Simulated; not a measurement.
## GeSi: single-point calculation

- system: GeSi (slab, 4 atoms in the cell)
- method: DFT, PBE, dispersion d3bj, plane waves, PAW, PAW set soft_1, no spin polarisation

Figures and captions count atoms from 1; the log counts them from 0 in places.

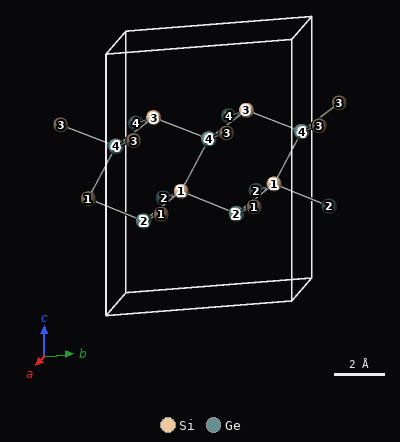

Figure 1. The structure as given in the input (ball-and-stick view of the 1 × 2 repeat of the cell, with the vacuum cut short, seen slightly off an axis; neighbours outside the cell are drawn fainter; atoms are numbered from 1 in the order of the input).

The input
```yaml
crystal:
  lattice:
    - [3.9206516688, 0.0, 0.0]
    - [-1.9603258344, 3.3953839446, 0.0]
    - [0.0, 0.0, 18.6760188852]
  atoms:
    - { symbol: Si, position: [0.3333333334, 0.6666666667, 0.2844524065] }
    - { symbol: Ge, position: [0.6666666666, 0.3333333333, 0.2409507094] }
    - { symbol: Si, position: [0.1666666666, 1.3333333333, 0.4443773373] }
    - { symbol: Ge, position: [0.5, 1.0, 0.4032160727] }
basis:
  ecutwfc: 420
kpoints:
  mp_grid: { grid: [9, 9, 1] }
hamiltonian:
  xc: pbe
  pseudopotentials: { kind: paw, paw: { folder: soft_1 } }
  dispersion: d3bj
scf:
  occupations: { method: gaussian, width: 0.1 }
  initial_density: { chi_scale: 0.1 }
output:
  forces: true
  eigenvalues: true
efield:
  axis: 3
  dipole_correction: true
  ramp_width: 0.04
```

Run as:
```bash
dft run input.yaml --threads 1 --pin off --max-ram 3072MiB --backend cpu --events-out ev --progress --plain --runs-dir out
```

Log
```
Engine: dft, aarch64-unknown-linux-gnu
Pseudopotentials: kind: paw
Pseudopotential: Si, paw, valence charge 4, recommended cutoff 420 eV (normal), [file]
Pseudopotential: Ge, paw, valence charge 14, recommended cutoff 420 eV (normal), [file]
Functional definition: PBE
  parameter kappa = 0.804
  parameter beta = 0.06672455060314922
  exchange = pbe_x(kappa = kappa, mu = beta*pi^2/3)
  correlation = pbe_c(beta = beta)
Crystal: 4 atoms, lattice volume = 248.617 Å³
Basis set: ecut = 420 eV, 4935 PW (Γ), exchange–correlation on 54×54×250 points (8 copies of the dense FFT grid, shifted against one another)
Bands: 22, of which v1, the nominal top of the filled ones, is band 18 counted from 1 (17 counted from 0)
Symmetry: 2 space group operations
Space group: Cm (ITA 8), of the structure as read, at distance tolerance 6.3e-5 Å
k-points: 25 of 81 (time reversal used)
Non-local potential: Si, projectors of the file, l = 0: 2, l = 1: 2, l = 2: 1
Non-local potential: Ge, projectors of the file, l = 0: 2, l = 1: 2, l = 2: 3, l = 3: 1
PAW form: soft (Blöchl's): semilocal exchange-correlation on the pseudo side does not see the compensation charge
PAW one-centre angular grid: Si, 110 points (default); XC on 64 Gauss nodes
PAW one-centre angular grid: Ge, 590 points (default); XC on 64 Gauss nodes
Initial density: superposition of atomic densities (chi_scale 0.1, normalization cell, long waves kept (reshape's long-wave potential 0.08 eV rms))
Initial wavefunctions: pseudopotential atomic-orbital guess
Functional: x = pbe(κ = 0.804, μ = 0.2195149727645171), c = pbe(β = 0.06672455060314922)
SCF iter   1: F=—  HF=-9860.960641 eV  |F-HF|=—  |Δ(HF+E_count)|=         —  Δρ=2.09e-2  dr2=1.52e0  ethr=3.10e-3  p=0.033 e·Å  D=2.41e-2 V/Å  ΔV_dip=-0.45 eV  dr2_dipole=1.22e-1  V_vac-E_F(+/−)=5.77/6.22 eV  ⟨swp⟩=8.5  Hψ=3175  notcnv=0
efield: sawtooth ramp at fractional position 0.8227 (placed from the atoms, in the widest stretch of the axis that holds none; the zero of the levels goes with the place), width 0.0400; the density the first Hamiltonian is built on has a dipole p = 0.033 e·Å; the dipole correction subtracts the counter field D = 2.41e-2 V/Å, which shifts the + side's vacuum level by -0.45 eV against the − side's; the planar-averaged density in the ramp window peaks in size at 1.3e-6 e/Å³
preconditioner: auto → LDOS  [insulator: Δε(μ)=0.165 eV  Ē_g=7.481 eV  σ=0.100 eV  W_gap=0.76  n_scr=40 (ndim 8)  ℏωp=9.4 eV  f_vac=0.580  D(μ)=0.30/eV (n_scr^D=2)  ε∞_Penn≈2.6  β→1.0]
SCF iter   2: F=—  HF=-9860.776364 eV  |F-HF|=—  |Δ(HF+E_count)|=   1.84e-1  Δρ=6.66e-3  dr2=7.49e-1  ethr=3.10e-3  p=-0.048 e·Å  D=-3.53e-2 V/Å  ΔV_dip=0.66 eV  dr2_dipole=2.35e-1  V_vac-E_F(+/−)=4.87/4.21 eV  ⟨swp⟩=3.0  Hψ=1094  notcnv=0
SCF iter   3: F=—  HF=-9860.693376 eV  |F-HF|=—  |Δ(HF+E_count)|=   8.30e-2  Δρ=2.18e-3  dr2=1.31e-1  ethr=2.08e-3  p=0.014 e·Å  D=1.02e-2 V/Å  ΔV_dip=-0.19 eV  dr2_dipole=5.12e-2  V_vac-E_F(+/−)=4.82/5.01 eV  ⟨swp⟩=3.0  Hψ=814  notcnv=0
SCF iter   4: F=—  HF=-9860.681615 eV  |F-HF|=—  |Δ(HF+E_count)|=   1.18e-2  Δρ=6.49e-4  dr2=4.34e-3  ethr=3.64e-4  p=-0.004 e·Å  D=-2.62e-3 V/Å  ΔV_dip=0.05 eV  dr2_dipole=5.85e-4  V_vac-E_F(+/−)=4.87/4.83 eV  ⟨swp⟩=1.2  Hψ=722  notcnv=0
SCF iter   5: F=—  HF=-9860.680703 eV  |F-HF|=—  |Δ(HF+E_count)|=   9.12e-4  Δρ=1.53e-4  dr2=2.16e-4  ethr=1.21e-5  p=-0.005 e·Å  D=-3.96e-3 V/Å  ΔV_dip=0.07 eV  dr2_dipole=6.08e-5  V_vac-E_F(+/−)=4.84/4.77 eV  ⟨swp⟩=2.0  Hψ=706  notcnv=0
SCF iter   6: F=—  HF=-9860.680689 eV  |F-HF|=—  |Δ(HF+E_count)|=   1.49e-5  Δρ=6.70e-5  dr2=5.65e-5  ethr=5.99e-7  p=-0.006 e·Å  D=-4.59e-3 V/Å  ΔV_dip=0.09 eV  dr2_dipole=5.92e-7  V_vac-E_F(+/−)=4.84/4.76 eV  ⟨swp⟩=2.0  Hψ=1014  notcnv=0
SCF iter   7: F=—  HF=-9860.680694 eV  |F-HF|=—  |Δ(HF+E_count)|=   5.26e-6  Δρ=1.55e-5  dr2=6.76e-7  ethr=1.57e-7  p=-0.006 e·Å  D=-4.61e-3 V/Å  ΔV_dip=0.09 eV  dr2_dipole=5.52e-8  V_vac-E_F(+/−)=4.84/4.75 eV  ⟨swp⟩=2.0  Hψ=656  notcnv=0
SCF iter   8: F=-9860.680694 eV  HF=-9860.680694 eV  |F-HF|=3.40e-8  |Δ(HF+E_count)|=   5.24e-7  Δρ=3.34e-6  dr2=3.62e-8  ethr=2.78e-10  p=-0.006 e·Å  D=-4.66e-3 V/Å  ΔV_dip=0.09 eV  dr2_dipole=3.97e-10  V_vac-E_F(+/−)=4.84/4.75 eV  ⟨swp⟩=10.0  Hψ=3243  notcnv=0
SCF 1 converged in 8 iterations: F = -9860.680694 eV  dr2 = 3.62e-8
  greatest PAW one-centre occupation: 0.998 electrons in one spin orbital (limit 2), on the Ge atom at site 1 (counted from 0), in its partial waves of l = 2
SCF converged after 8 iterations
Free energy (F): -9860.680694 eV
Harris-Foulkes:  -9860.680694 eV  (|F-HF|=3.40e-8)
Internal energy: -9860.678579 eV  (E = F + TS)
E sigma→0 (E₀):  -9860.679637 eV
Entropy (-TS):   -0.002115 eV (-0.529 meV/atom)
Fermi energy:    -0.663478 eV
Dipole field:    D = -0.004680 V/Å  (p = -0.006430 e·Å, saw-weighted, corrected)
Work function:   Φ+ = 4.8357 eV   Φ− = 4.7483 eV
Levels:          The Fermi level and band energies are counted from a zero that moves with the ramp; work functions are not
--- Per-component energies (eV) ---
  E_band       = -585.652569
  E_kinetic    = 262.903728
  E_local      = -18261.240612  (includes V_loc(G=0)·N_el)
  E_nonlocal   = 478.822654
  E_hartree    = 8868.913895
  E_xc         = -254.464229
  E_vxc        = -223.053467  (∫ρ·V_xc dr)
  E_paw        = -5046.480455  (= ΣΔE_a)
  E_vpaw       = -580.866064  (= ΣTr[D̂ρ^β])
  E_aug_tail   = 0.000118  (compensation charges beyond the density's cutoff)
  E_efield     = 0.000015  (sawtooth field / dipole correction)
  E_vefield    = -0.035129  (∫n·V_field dr)
  E_ewald      = 4091.831955
  E_disp       = -0.965647  (pairwise vdW)
  E_smearing   = -0.002115  (= −TS)
  E_closure    = 0.000000  (closes the sum)
  Σ components = -9860.680694   (vs F -9860.680694, Δ=0.00e0)
--- Forces (eV/Å), atoms counted from 1 ---
  atom   1  Si     0.00000000    -0.20160645     0.00091058
  atom   2  Ge     0.00000000     0.10280848     0.00196270
  atom   3  Si     0.00000000    -0.08349954    -0.00141345
  atom   4  Ge     0.00000000     0.18230172    -0.00148103
  max |Σ_I F_I| component: 2.12e-5 eV/Å
--- Band table (eV; the first three rows and the last of 25) ---
  k-point 0: bands = ["-25.0326", "-25.0179", "-24.9920", "-24.9674", "-24.9624", "-24.7457", "-24.7269", "-24.7183", "-24.6820", "-24.6650", "-12.5649", "-11.0716", "-5.8229", "-2.2256", "-1.4751", "-1.2731", "-1.2023", "-0.9835", "0.7757", "1.0231", "1.4684", "2.2250"]
  k-point 1: bands = ["-25.0320", "-25.0183", "-24.9921", "-24.9663", "-24.9626", "-24.7459", "-24.7264", "-24.7183", "-24.6810", "-24.6652", "-12.4209", "-10.9336", "-5.7990", "-3.1822", "-2.1738", "-1.6858", "-1.4760", "-1.0240", "1.1282", "1.2624", "2.0458", "2.6731"]
  k-point 2: bands = ["-25.0306", "-25.0191", "-24.9923", "-24.9636", "-24.9631", "-24.7466", "-24.7251", "-24.7184", "-24.6784", "-24.6657", "-11.9926", "-10.5299", "-6.1290", "-4.2610", "-3.7847", "-2.3479", "-1.4144", "-1.2267", "0.4007", "1.1959", "2.1832", "3.4085"]
  k-point 24: bands = ["-25.0300", "-25.0168", "-24.9951", "-24.9667", "-24.9559", "-24.7423", "-24.7250", "-24.7207", "-24.6818", "-24.6601", "-11.0595", "-9.4996", "-6.8030", "-6.6940", "-4.1451", "-3.5537", "-3.3439", "-0.7685", "0.7509", "1.2985", "2.9674", "3.5715"]
```

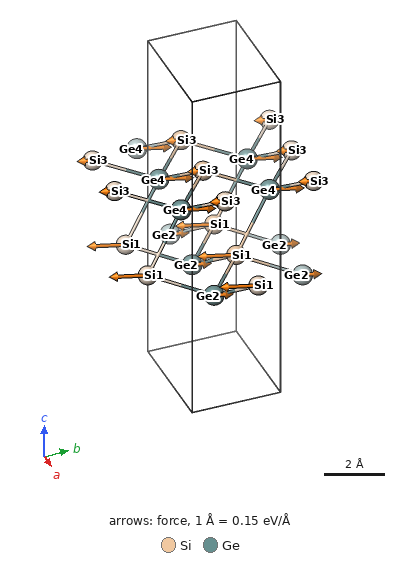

Figure 2. Forces on the atoms as orange arrows (ball-and-stick view of the 2 × 1 repeat of the cell, with the vacuum cut short, seen slightly off an axis; neighbours outside the cell are drawn fainter; atoms are numbered from 1 in the order of the input). The largest act on Si1 (0.20 eV/Å); Ge4 (0.18 eV/Å); Ge2 (0.10 eV/Å); Si3 (0.08 eV/Å). The geometry is not a stationary point of this energy.

Key numbers

- outcome: converged
- electrons treated: 36
- free energy: −9860.6807 eV
- Fermi energy: −0.663 eV
- gap on the k-point mesh: 0.17 eV
- largest force (length of the vector): 0.202 eV/Å
- hardware: 1 thread of Arm Neoverse N1, 98 GiB of memory available, shared host
- wall time: 20 s
- peak memory: 0.4 GiB

Settings chosen away from the usual ones: scf.initial_density.chi_scale set to 0.1.
